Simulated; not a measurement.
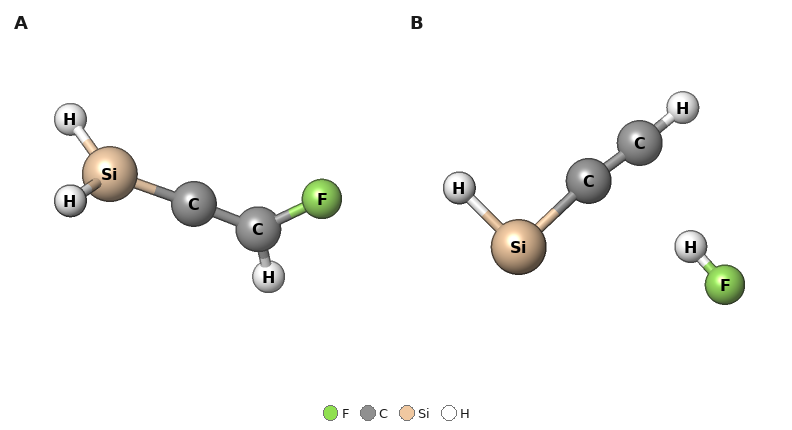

2 stationary structures of one formula. Geometries: PBE0-D4/def2-TZVP. Electronic energies: RHF-CCSD(T) (frozen core)/def2-TZVPP, without zero-point energy. No frequency run is at hand to confirm each as a minimum. Each is one conformer, not always the lowest.

Question: Which structure is the most stable?

Answer: A is lowest (Cs); B lies 6.6 kcal/mol above it.

Give E(B) − E(A) in kcal/mol at these levels too: PBE0-D4/def2-TZVPP; PBE0-D4/def2-TZVP; r2SCAN-D4/def2-TZVPP; PBE-D4/def2-TZVPP; RHF-CCSD(T) (frozen core)/def2-TZVPP; ωB97M-V/def2-TZVPP; B3LYP-D4/def2-TZVPP.

| level | E(B) − E(A) (kcal/mol) |
| --- | --- |
| PBE0-D4/def2-TZVPP | +14.0 |
| PBE0-D4/def2-TZVP | +15.1 |
| r2SCAN-D4/def2-TZVPP | +16.6 |
| PBE-D4/def2-TZVPP | +14.8 |
| RHF-CCSD(T) (frozen core)/def2-TZVPP | +6.6 |
| ωB97M-V/def2-TZVPP | +8.3 |
| B3LYP-D4/def2-TZVPP | +10.3 |

Time and hardware: 14 timed runs behind this (inputs of 7 atoms) took 1.2 to 33 s of wall time each (median 2.3 s), on 2 threads of AMD EPYC 7R13. The hosts were shared with other jobs. The program was a development build.
